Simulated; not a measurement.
Np⁴⁺ (Z = 93, 89 electrons); electrons: [Rn] 5f3 (high spin). Theory: scalar-relativistic Kohn-Sham, r2SCAN, spin-polarised, spherical densities, finite nucleus (computed with the in-house radial solver).

```
Z 93
configuration [Rn] 5f3 7s0 6d0
relativity scalar-relativistic
functional r2scan,r2scan
spin polarised
nucleus finite rms 5.7436 fm
c 137.035999084
```

Wanted: the radial probability densities P² of 6s up, 5f up and 6p up, each times its occupation.

5f up: outer maximum at 1.00 bohr, ⟨r⟩ = 1.26 bohr, 1 node, eigenvalue −42.1 eV; 6s up: outer maximum at 1.31 bohr, ⟨r⟩ = 1.41 bohr, 5 nodes, eigenvalue −88.9 eV; 6p up: outer maximum at 1.54 bohr, ⟨r⟩ = 1.68 bohr, 4 nodes, eigenvalue −60.8 eV.

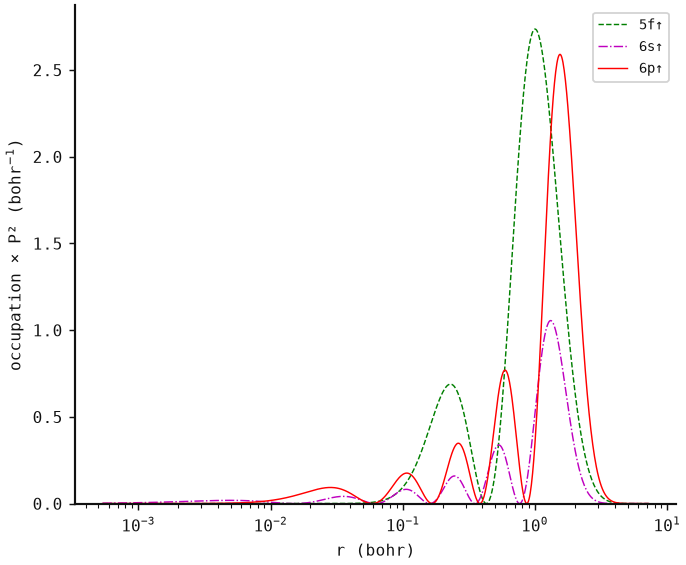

The run behind this took 0.33 s of wall time on one thread (processor not recorded).
